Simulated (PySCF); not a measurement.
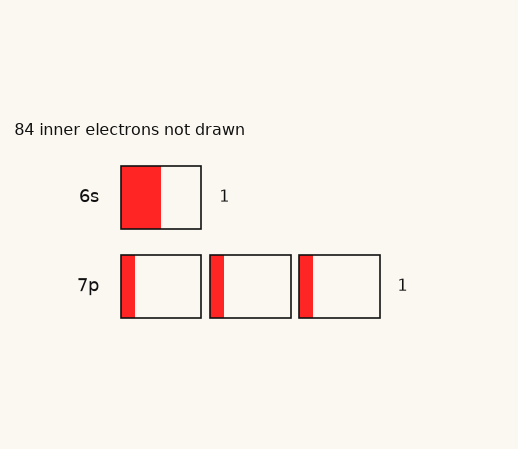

**Figure 1.** The outer shells of the nominal configuration: a box for each of the 2l + 1 orbitals, shaded by the share of the shell that is filled, with the electron count at the right.

**Rn: atomic calculation**

- system: Rn, configuration 1s2 2s2 2p6 3s2 3p6 3d10 4s2 4p6 4d10 4f14 5s2 5p6 5d10 6s1 6p6 7p1, multiplicity 3.
- method: unrestricted r2SCAN, aug-cc-pVQZ-PP with ECP60, scalar-relativistic core potential (PySCF)

## Input file
```python
from pyscf import gto, scf, dft, mp, cc
mol = gto.M(atom="Rn 0 0 0", charge=0, spin=2, symmetry="D2h",
            basis="aug-cc-pVQZ-PP",
            ecp="aug-cc-pVQZ-PP")
mf = dft.UKS(mol, xc="R2SCAN")
mf.irrep_nelec = {'Ag': (4, 3), 'B1g': (1, 1), 'B2g': (1, 1), 'B3g': (1, 1), 'B1u': (2, 2), 'B2u': (3, 2), 'B3u': (2, 2)}
mf.kernel()
```

The script is an equivalent of what the driver set up; the driver started from orbitals of its own, so the log can be shorter than this script's would be, and it computed the properties (radii, ⟨L²⟩, response) afterwards. It held the occupations shell by shell, which the script's counts by irreducible representation don't always enforce.

## Output (extracts)
```
damping factor = 0
level_shift factor = 0
DIIS = <class 'pyscf.scf.diis.CDIIS'>
diis_start_cycle = 1
diis_space = 10
diis_damp = 0
SCF conv_tol = 1e-09
SCF conv_tol_grad = None
number electrons alpha = 14  beta = 12
XC functionals = R2SCAN
    J. W. Furness, A. D. Kaplan, J. Ning, J. P. Perdew, and J. Sun.,  J. Phys. Chem. Lett. 11, 8208-8215 (2020)
    J. W. Furness, A. D. Kaplan, J. Ning, J. P. Perdew, and J. Sun.,  J. Phys. Chem. Lett. 11, 9248-9248 (2020)
    J. W. Furness, A. D. Kaplan, J. Ning, J. P. Perdew, and J. Sun.,  J. Phys. Chem. Lett. 11, 8208-8215 (2020)
    J. W. Furness, A. D. Kaplan, J. Ning, J. P. Perdew, and J. Sun.,  J. Phys. Chem. Lett. 11, 9248-9248 (2020)
cycle= 1 E= -287.923792731333  delta_E= -0.00567  |g|= 0.0273  |ddm|= 0.579
cycle= 2 E= -287.923988089017  delta_E= -0.000195  |g|= 0.0221  |ddm|= 0.137
cycle= 3 E= -287.924112231269  delta_E= -0.000124  |g|= 0.00112  |ddm|= 0.0518
cycle= 4 E= -287.924114060941  delta_E= -1.83e-06  |g|= 0.000343  |ddm|= 0.0131
cycle= 5 E= -287.924114208425  delta_E= -1.47e-07  |g|= 2.41e-05  |ddm|= 0.0047
cycle= 6 E= -287.924114209932  delta_E= -1.51e-09  |g|= 5.89e-06  |ddm|= 0.000565
cycle= 7 E= -287.924114210014  delta_E= -8.2e-11  |g|= 1.22e-06  |ddm|= 0.000135
converged SCF energy = -287.924114210014  <S^2> = 2.0047978  2S+1 = 3.0031968
```

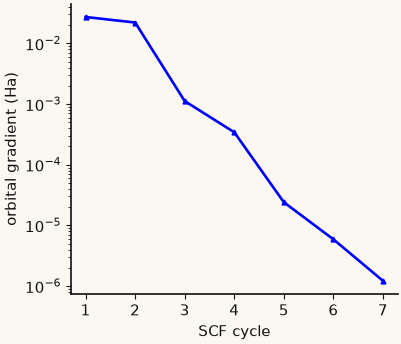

**Figure 2.** Convergence: orbital gradient against the SCF cycle. The residual falls at every step. It goes from 0.027 to 1.2×10⁻⁶ in 7 steps.

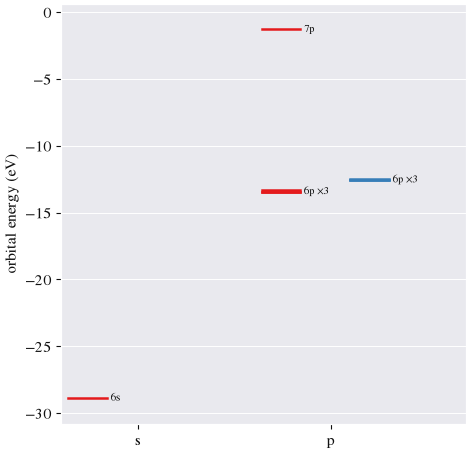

**Figure 3.** Orbital energies of the mean field, from the top down to −28.9 eV, by angular momentum, α spin at the left of each column and β at the right; ×n counts the orbitals under one label. Empty levels that the record names by l alone aren't drawn. The highest filled orbital is 7p α at −1.30 eV, the lowest empty one s β at −27.4 eV.

## Results in brief

- outcome: converged
- total energy (valence electrons, under a core potential): −287.924114 hartree
- ⟨S²⟩: 2.005
- ⟨L²⟩: 2.00
- SCF iterations: 7
- hardware: 1 CPU thread, shared host
- CPU time: 6.6 s (integrals apart)

## Notes

The driver held the occupations shell by shell, and empty s levels lie below the filled 7p. This is not the ground configuration of the species.
